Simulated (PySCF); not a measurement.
**C$_{6}$H$_{14}$N$_{2}$Si$_{2}$: density, localisation and related maps**

```yaml
atoms:
  - { symbol: C, position_ang: [2.9979, 1.2969, -1.3560] }
  - { symbol: Si, position_ang: [2.6152, -0.3138, -0.4889] }
  - { symbol: N, position_ang: [1.7372, -0.0660, 1.0044] }
  - { symbol: Si, position_ang: [0.2572, -0.8181, 1.5111] }
  - { symbol: C, position_ang: [-1.2640, -0.0062, 0.7456] }
  - { symbol: C, position_ang: [-2.6692, -0.6439, 0.8685] }
  - { symbol: C, position_ang: [-2.9535, -0.2413, -0.5885] }
  - { symbol: C, position_ang: [-1.4279, -0.1047, -0.8026] }
  - { symbol: C, position_ang: [-0.9094, 0.9854, -1.6065] }
  - { symbol: N, position_ang: [-0.4801, 1.8741, -2.2134] }
  - { symbol: H, position_ang: [2.0714, 1.8217, -1.6347] }
  - { symbol: H, position_ang: [3.5810, 1.1095, -2.2716] }
  - { symbol: H, position_ang: [3.5973, 1.9576, -0.7093] }
  - { symbol: H, position_ang: [3.8959, -1.0565, -0.2466] }
  - { symbol: H, position_ang: [1.7306, -1.1874, -1.3235] }
  - { symbol: H, position_ang: [2.1355, 0.6065, 1.6539] }
  - { symbol: H, position_ang: [0.1580, -0.7369, 3.0018] }
  - { symbol: H, position_ang: [0.2338, -2.2513, 1.0747] }
  - { symbol: H, position_ang: [-1.3039, 1.0565, 1.0377] }
  - { symbol: H, position_ang: [-3.3354, -0.2467, 1.6469] }
  - { symbol: H, position_ang: [-2.6148, -1.7388, 0.9836] }
  - { symbol: H, position_ang: [-3.4847, -0.9508, -1.2392] }
  - { symbol: H, position_ang: [-3.4454, 0.7401, -0.6519] }
  - { symbol: H, position_ang: [-1.0026, -1.0479, -1.1860] }
```

Geometry: PBE0-D3(BJ)/def2-SVP.

All numbers below come from PBE0/pcSseg-1, SCF density, gas phase, non-relativistic (PySCF).

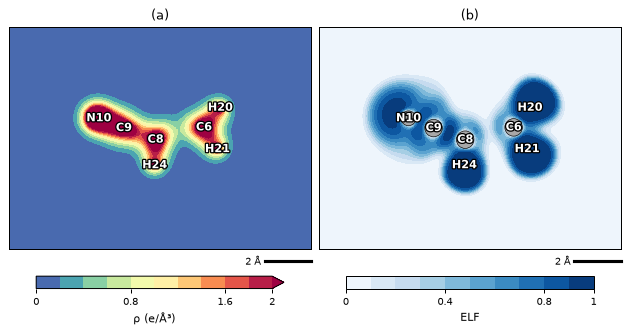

Figure 1. (a) total electron density; (b) ELF on the plane of atoms C9, C8 and H24. Grey discs cover the atomic cores in the ELF map.

What do the fields say about this system?

Answer. Atoms in the plane: C, N and H. C–N (1.16 Å): ρ at the midpoint is about 3.5 e/Å³; the ELF peaks at about 0.85 between the atoms; a short, multiple covalent bond. C–C (1.45 Å): the density is about 1.8 e/Å³ at the midpoint; the ELF peaks at about 0.95 between the atoms: a covalent bond. C–H (1.10 Å): ρ is about 2 e/Å³ halfway; the ELF climbs to about 1 towards the hydrogen, as it does in any bond to H; an ordinary covalent bond to hydrogen. The ELF also peaks beside N10, away from the bonds: lone-pair regions.

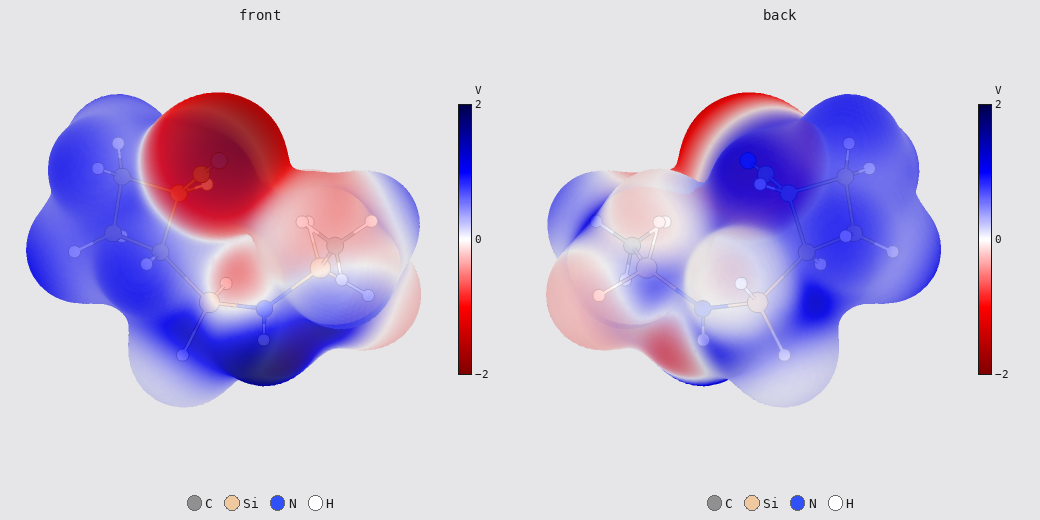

Figure 2. The molecular electrostatic potential painted on the density surface at 0.002 e/bohr³, seen from the front and from behind; the colour scale runs from red (negative) to blue (positive).

Where is the surface potential most negative and most positive?

Answer. The most negative region (about −1.8 V) lies over N10, the most positive (about +1.8 V) over H16. N10 is a likely acceptor of a hydrogen bond.

How polar is the molecule by this calculation?

Answer. Its dipole moment is 3.02 D.

Time and hardware: the PBE0/pcSseg-1 NMR shielding run behind this (24 atoms in its input) needed 2.3 min on one thread of Arm Neoverse N1, with a peak memory of 1.4 GiB. The host was shared with other jobs, which can slow a run.
